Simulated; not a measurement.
# GaAs/InP: band offsets and transmission through a thin layer, part 5 of 5

Is the second crystal in GaAs/InP a barrier for electrons, for holes, or both? The lead is GaAs zinc blende(111) and the layer set into it InP zinc blende(111), on a common net of side 4.214 Å (+3.6 % and +0.0 % against typed lattice constants near PBE's). Layer spacings come from each crystal relaxed along the normal on that net, and the joins take bond lengths estimated from both crystals. The first steps treat the bulk crystals alone. r2SCAN has lattice constants of its own, so the true strain differs.

r2SCAN DFT, plane waves, PAW files (the session's first sound run).

So far. Step 10 (Band offsets): The valence offset is -0.33 eV. The program warns that the averaged potential varies by up to 0.076 eV inside a window, over its limit of 0.03 eV, so these middles are not quite bulk-like. The climbs have opposite signs, a built-in field, so the offset depends on where the windows lie.

### 13. T(E) with relaxed joins, stack GaAs 10 / InP 6, barrier thickness 10.29 Å

This step: r2SCAN DFT, plane waves, PAW files; ballistic transmission by layer matching, the first crystal as both leads.

T(E) again on the relaxed positions.

File input.yaml:

```yaml
crystal:
  lattice:
    - [4.214, 0.0, 0.0]
    - [-2.107, 3.6494310515, 0.0]
    - [-2.107, 1.2164770172, 26.1976783136]
  atoms:
    - { symbol: As, position: [-1.23094e-05, 1.23094e-05, -5.12798e-05] }
    - { symbol: Ga, position: [0.3428136813, 0.6571863187, 0.0284265726] }
    - { symbol: As, position: [0.3741019747, 0.6258980253, 0.1223059241] }
    - { symbol: Ga, position: [0.7169405286, 0.2830594714, 0.1508215858] }
    - { symbol: As, position: [0.7482039494, 0.2517960506, 0.2446118482] }
    - { symbol: Ga, position: [0.0910425033, -0.0910425033, 0.2731275099] }
    - { symbol: As, position: [0.1223059241, -0.1223059241, 0.3669177723] }
    - { symbol: Ga, position: [0.465144478, 0.534855522, 0.395433434] }
    - { symbol: As, position: [0.4964065627, 0.5035934373, 0.4892556012] }
    - { symbol: Ga, position: [0.8392962374, 0.1607037626, 0.5179210068] }
    - { symbol: P, position: [0.8693127867, 0.1306872133, 0.6079709882] }
    - { symbol: In, position: [0.2132892636, -0.2132892636, 0.6398997269] }
    - { symbol: P, position: [0.2457676463, -0.2457676463, 0.73737575] }
    - { symbol: In, position: [0.5897715499, 0.4102284501, 0.7693829235] }
    - { symbol: P, position: [0.6222808075, 0.3777191925, 0.8668752967] }
    - { symbol: In, position: [0.9663098293, 0.0336901707, 0.8989535668] }
kpoints:
  mp_grid: { grid: [8, 8, 1] }
scf:
  occupations: { method: fermi_dirac, width: 0.02585 }
  max_iter: 120
hamiltonian:
  xc: r2scan
output:
  eigenvalues: true
  dos: null
  transmission:
    leads: [[4, 6]]
    kpoints: [[0.0, 0.0], [-0.0469, 0.0234]]
    e_range: [-1.63, 2.17]
    de: 0.05
  write_potential: true
  write_density: true
  volumetric_format: npy
checkpoint:
  write: relaxed.run
  compress: false
  write_wavefunctions: false
```

On the command line:

```bash
$ dft run input.yaml --threads 4 --pin off --max-ram 10240MiB --backend cpu --events-out ev --progress --plain --runs-dir out
```

Numbers of over 12 decimals in the logs are rounded to 6 here.

Output:

```text
[...]
Crystal: 16 atoms, lattice volume = 402.886 Å³
Basis set: ecut = 500 eV, 10277 PW (Γ), exchange–correlation on 128×128×768 points (64 copies of the dense FFT grid, shifted against one another)
Bands: 117, of which v1, the nominal top of the filled ones, is band 97 counted from 1 (96 counted from 0)
Symmetry: 2 space group operations
[...]
k-points: 21 of 64 (time reversal used)
[...]
SCF iter   1: F=—  HF=-62393.406875 eV  |F-HF|=—  |Δ(HF+E_count)|=         —  Δρ=7.40e-3  dr2=1.20e-1  dr2_τ=4.56e-2  ethr=1.77e-3  ⟨swp⟩=6.9  Hψ=9961  notcnv=0  defer=15
[...]
SCF iter   9: F=-62393.446914 eV  HF=-62393.446914 eV  |F-HF|=7.93e-8  |Δ(HF+E_count)|=   1.42e-7  Δρ=2.16e-6  dr2=8.72e-8  dr2_τ=4.99e-10  ethr=5.15e-11  ⟨swp⟩=10.4  Hψ=9398  notcnv=0
SCF 1 converged in 9 iterations: F = -62393.446914 eV  dr2 = 8.72e-8
[...]
transmission: 9 of 72 steps passed
transmission: 17 of 72 steps passed
[...]
transmission: 72 of 72 steps passed
SCF converged after 9 iterations
Free energy (F): -62393.446914 eV
[...]
Internal energy: -62393.446907 eV  (E = F + TS)
E sigma→0 (E₀):  -62393.446911 eV
Entropy (-TS):   -0.000007 eV (-0.000 meV/atom)
Fermi energy:    6.936835 eV
[...]
--- Band table (eV; the first three rows and the last of 21) ---
  k-point 0: bands = [... 93 lower, 6.3483, 6.5653, 6.5654, 6.7395, 7.1335, 7.2717, 7.4492, 7.7435, ... 16 higher]
  k-point 1: bands = [... 93 lower, 6.0753, 6.2634, 6.4145, 6.5800, 8.2678, 8.3774, 8.4326, 8.5254, ... 16 higher]
  k-point 2: bands = [... 93 lower, 5.8336, 5.8699, 6.0826, 6.1016, 8.4377, 8.7909, 8.8928, 9.0778, ... 16 higher]
  k-point 20: bands = [... 93 lower, 5.3056, 5.3601, 5.6517, 5.7812, 8.1100, 8.3357, 8.5172, 8.7032, ... 16 higher]
--- Transmission ---
  basis      : 163 plane waves across, 36 finite elements along
  points     : 2, as listed
[...]
channels       : 0.000000e0 a spin
[...]
slowest decay  : 0.0295 /Å at (0.0000, 0.0000)
  junction   : crystal 0 to crystal 0, 8.01 to 31.00 Å
    transmission   : 0.000000e0 a spin
[...]
```

Run time: 74 s. Hardware: 4 threads of Arm Neoverse V2, shared host; peak memory 2.6 GiB.

This step gave:

| Item | Value |
| --- | --- |
| Fermi energy | 6.937 eV |
| potential step in the lower lead | 35.3 meV |

One spin. Table of transmission, mean over the listed wavevectors by energy, zero at the Fermi level:

```
energy (eV)  transmission, mean over the listed wavevectors
    -1.4800                                            1.07
    -1.2300                                            2.66
    -0.9800                                            2.24
    -0.7300                                            2.33
    -0.4800                                            1.68
    -0.2300                                           0.592
     0.0200                                               0
     0.2700                                           0.280
     0.5200                                           0.622
     0.7700                                           0.473
     1.0200                                           0.247
     1.2700                                               0
     1.5200                                               0
     1.7700                                               0
     2.0200                                               0
```

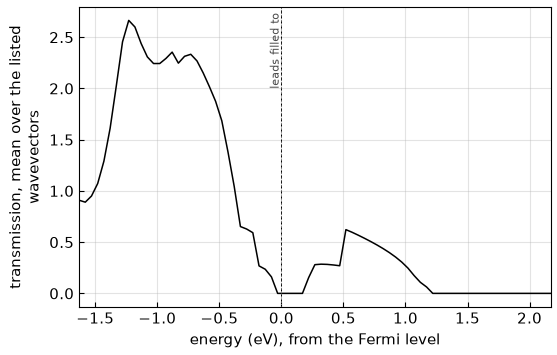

Transmission, mean over the listed wavevectors, plotted against energy.

At the listed wavevectors the lead's channels close after -0.08 eV and open again at +0.22 eV (grid energies). At +0.42 eV, 0.2 eV over the upper of these grid energies, the mean transmission is 0.28, and at -0.28 eV it is 0.63. In the worse lead the potential repeats within 35 meV, which the program flags as too much for a lead, so a field runs through the lead, as a polar stacking gives, or the lead is short.

### 14. Band offsets on the relaxed joins

This step: Band offsets by the line-up of averaged potentials, r2SCAN DFT, plane waves, PAW files.

The spacings at the joins set the interface dipole, so the alignment is repeated on the relaxed stack.

File align.yaml:

```yaml
offset:
  left: { bulk: { run: GaAs.run }, window: [4.503, 9.807], period: 3.2041 }
  right: { bulk: { run: InP.run }, window: [18.493, 21.921], period: 3.3923 }
  interface: { run: relaxed.run, axis: 3 }
```

On the command line:

```bash
$ dft align-bands align.yaml -- --threads 4 --pin off
```

Output:

```text
valence offset -0.303 eV, conduction offset +0.329 eV (right less left)
[...]
line-up -2.2721 eV
[...]
```

Elapsed: 0.07 s, on 4 threads.

Numbers from this step:

```
valence-band offset                            : -0.3033 eV
conduction-band offset                         : 0.3289 eV
line-up of the mean potentials                 : -2.272 eV
climb of the potential across the left window  : -0.04812 eV
climb of the potential across the right window : 0.07225 eV
```

The valence offset is -0.30 eV. The program warns that the averaged potential varies by up to 0.072 eV inside a window, over its limit of 0.03 eV, so these middles are not quite bulk-like. The climbs have opposite signs, a built-in field, so the offset depends on where the windows lie. By hand: the valence edge lies +1.246 eV from the mean potential in the first crystal and +3.215 eV in the second, and the means differ by -2.272 eV across the join, so the offset is (+3.215) − (+1.246) + (-2.272) = -0.303 eV.

### 15. A check of the settings

This step: r2SCAN DFT, plane waves, PAW files; ballistic transmission by layer matching, the first crystal as both leads; changed: scf.max_iter = 3.

System of this step: GaAs (10) / InP (2). The cell holds 12 atoms: 5 As, 5 Ga, 1 P and 1 In. Its edges and angles: a = 4.214 Å, b = 4.214 Å, c = 19.413 Å, α = 90.0°, β = 90.0°, γ = 120.0°. Regions: 0: GaAs, 10 atoms (5 As and 5 Ga); 1: InP, 2 atoms (1 P and 1 In). The structure's axis is c.

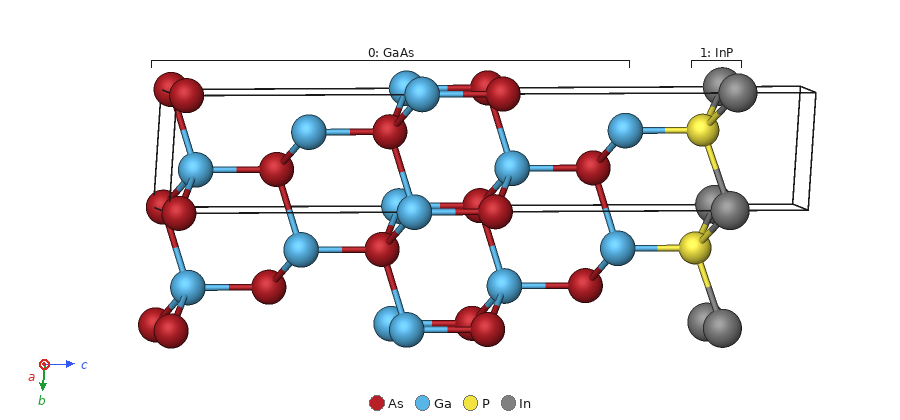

The cell of this step (arsenic red, gallium blue, phosphorus yellow, indium grey). Bonds to atoms that aren't drawn are left out. 1×2×1 cells are drawn. Some periodic images of atoms are drawn too.

File input.yaml:

```yaml
crystal:
  lattice:
    - [4.214, 0.0, 0.0]
    - [-2.107, 3.6494310515, 0.0]
    - [0.0, 0.0, 19.4129969554]
  atoms:
    - { symbol: As, position: [0.0, 0.0, 0.0] }
    - { symbol: Ga, position: [0.3333333333, 0.6666666667, 0.0384816489] }
    - { symbol: As, position: [0.3333333333, 0.6666666667, 0.1650508297] }
    - { symbol: Ga, position: [0.6666666667, 0.3333333333, 0.2035324786] }
    - { symbol: As, position: [0.6666666667, 0.3333333333, 0.3301016595] }
    - { symbol: Ga, position: [0.0, 0.0, 0.3685833083] }
    - { symbol: As, position: [0.0, 0.0, 0.4951524892] }
    - { symbol: Ga, position: [0.3333333333, 0.6666666667, 0.5336341381] }
    - { symbol: As, position: [0.3333333333, 0.6666666667, 0.660203319] }
    - { symbol: Ga, position: [0.6666666667, 0.3333333333, 0.6986849678] }
    - { symbol: P, position: [0.6666666667, 0.3333333333, 0.8196860606] }
    - { symbol: In, position: [0.0, 0.0, 0.8625151051] }
kpoints:
  mp_grid: { grid: [8, 8, 1] }
scf:
  occupations: { method: fermi_dirac, width: 0.02585 }
  max_iter: 3
hamiltonian:
  xc: r2scan
output:
  eigenvalues: true
  transmission:
    leads: [[4, 6]]
    kpoints: [[0.0, 0.0], [-0.0469, 0.0234]]
    e_range: [-1.63, 2.17]
    de: 0.05
  write_potential: true
  write_density: true
  volumetric_format: npy
```

On the command line:

```bash
$ dft run input.yaml --threads 4 --pin off --max-ram 10240MiB --backend cpu --events-out ev --progress --plain --runs-dir out
```

Output:

```text
Engine: dft, aarch64-unknown-linux-gnu
Pseudopotentials: kind: paw
Pseudopotential: As, paw, valence charge 15, recommended cutoff 500 eV (meta_gga), As.paw
Pseudopotential: Ga, paw, valence charge 13, recommended cutoff 500 eV (meta_gga), Ga.paw
Pseudopotential: P, paw, valence charge 5, recommended cutoff 500 eV (meta_gga), P.paw
Pseudopotential: In, paw, valence charge 13, recommended cutoff 500 eV (meta_gga), In.paw
Functional definition: r2SCAN
  parameter k0 = 0.174
  parameter k1 = 0.065
  parameter a1 = 4.9479
  exchange = r2scan_x(k0 = k0, k1 = k1, a1 = a1)
  correlation = r2scan_c
Crystal: 12 atoms, lattice volume = 298.547 Å³
Basis set: ecut = 500 eV, 7649 PW (Γ), exchange–correlation on 128×128×576 points (64 copies of the dense FFT grid, shifted against one another)
Bands: 95, of which v1, the nominal top of the filled ones, is band 79 counted from 1 (78 counted from 0)
Symmetry: 6 space group operations
Space group: P3m1 (ITA 156), of the structure as read, at distance tolerance 6.7e-5 Å
k-points: 10 of 64 (time reversal used)
Non-local potential: As, projectors of the file, l = 0: 2, l = 1: 2, l = 2: 3, l = 3: 1
Non-local potential: Ga, projectors of the file, l = 0: 2, l = 1: 2, l = 2: 3, l = 3: 1
Non-local potential: P, projectors of the file, l = 0: 2, l = 1: 2, l = 2: 2
Non-local potential: In, projectors of the file, l = 0: 2, l = 1: 2, l = 2: 2, l = 3: 2
PAW form: soft (Blöchl's): semilocal exchange-correlation on the pseudo side does not see the compensation charge
PAW frozen core: As, regenerated for the run's functional (the file was generated under x = pbe(κ = 0.804, μ = 0.219515), c = pbe(β = 0.066725))
PAW frozen core: Ga, regenerated for the run's functional (the file was generated under x = pbe(κ = 0.804, μ = 0.219515), c = pbe(β = 0.066725))
PAW frozen core: P, regenerated for the run's functional (the file was generated under x = pbe(κ = 0.804, μ = 0.219515), c = pbe(β = 0.066725))
PAW frozen core: In, regenerated for the run's functional (the file was generated under x = pbe(κ = 0.804, μ = 0.219515), c = pbe(β = 0.066725))
PAW one-centre angular grid: As, 590 points (default); XC on 160 Gauss nodes
PAW one-centre angular grid: Ga, 590 points (default); XC on 160 Gauss nodes
PAW one-centre angular grid: P, 302 points (default); XC on 160 Gauss nodes
PAW one-centre angular grid: In, 590 points (default); XC on 289 of its mesh's 2783 points in the sphere
Initial density: superposition of atomic densities (neutral atoms: chi_scale 0, normalization atom), corrected by the library's trained network
Initial wavefunctions: pseudopotential atomic-orbital guess
Functional: x = r2scan, c = r2scan; τ floored in thin density (d = 2e-4 eV/Å³)
SCF iter   1: F=—  HF=-49649.941571 eV  |F-HF|=—  |Δ(HF+E_count)|=         —  Δρ=7.26e-3  dr2=6.98e-2  dr2_τ=2.58e-2  ethr=1.77e-3  ⟨swp⟩=6.7  Hψ=9449  notcnv=0
preconditioner: auto → Resta (q_TF=auto, 2.454 Å⁻¹)  ε∞=3.3  [insulator: Δε(μ)=0.402 eV  Ē_g=14.765 eV  σ=0.026 eV  W_gap=1.00  n_scr=80 (ndim 8)  ℏωp=22.3 eV  f_vac=0.094  D(μ)=0.00/eV (n_scr^D=0)  ε∞_Penn≈3.3]
SCF iter   2: F=—  HF=-49649.975754 eV  |F-HF|=—  |Δ(HF+E_count)|=   3.42e-2  Δρ=2.32e-3  dr2=1.02e-2  dr2_τ=2.53e-4  ethr=4.42e-5  ⟨swp⟩=6.7  Hψ=5955  notcnv=0
SCF iter   3: F=—  HF=-49649.976073 eV  |F-HF|=—  |Δ(HF+E_count)|=   3.19e-4  Δρ=1.63e-3  dr2=4.08e-3  dr2_τ=3.84e-5  ethr=6.44e-6  ⟨swp⟩=4.8  Hψ=4792  notcnv=0
Error: did not converge after 3 iterations: dr2 = 4.08e-3 (threshold 1.00e-7), under the density mixer `msr1`, which `scf.mixing.algorithm: auto` chose by the deck's other keys (type `scf.mixing.algorithm: msr1` to keep it); raise `scf.max_iter`, which need not help a stalled SCF, or adjust the mixing (`scf.mixing`) or, under a smearing, its width (`scf.occupations.width`, in either direction: another width is another result); this SCF holds its density and magnetisation to the symmetry operations that it keeps, and cannot end on a state that breaks one of them: if the state sought breaks one, re-run with `crystal.symmetry.detect: [rest of the remark cut]
```

Elapsed: 13 s, on 4 threads; peak memory 1.5 GiB.

The run stopped without converging, so none of its numbers is a property of the system.

The program's message: “Error: did not converge after 3 iterations: dr2 = 4.08e-3 (threshold 1.00e-7), under the density mixer `msr1`, which `scf.mixing.algorithm: auto` chose by the deck's other keys (type `scf.mixing.algor …”

The fault put into the input: too few SCF iterations (scf.max_iter = 3).

### 16. Outcome

| Quantity | Value |
| --- | --- |
| valence-band offset (barrier less lead) | -0.334 eV |
| conduction-band offset (barrier less lead) | 0.298 eV |
| valence-band offset, relaxed joins | -0.303 eV |
| conduction-band offset, relaxed joins | 0.329 eV |

What this shows: On joins as laid the valence offset is -0.33 eV and the conduction offset +0.30 eV. The second crystal's gap straddles the lead's (type I), so it is a barrier for electrons and for holes. The averaged potential climbs by up to 0.076 eV across a window, a built-in field, so the offset depends on where it is read. The offsets join the lowest edges, whatever their valley, so carriers of one wavevector can meet a higher barrier. On relaxed joins the offsets are -0.30 and +0.33 eV, of the same type. r2SCAN still narrows gaps, if less than LDA and GGA do, and that error enters the offsets. The transmission is the mean over the listed wavevectors alone, without spin-orbit coupling.

[Logs are printed without paths, hosts, clocks, repeated set-up lines and the standing remarks that a program may print on its own settings, such as how far it seeks lower states.]

[Hosts, paths, dates, database ids (printed as entryN), source tags and the programs' standing remarks are cut or masked in the printed files.]
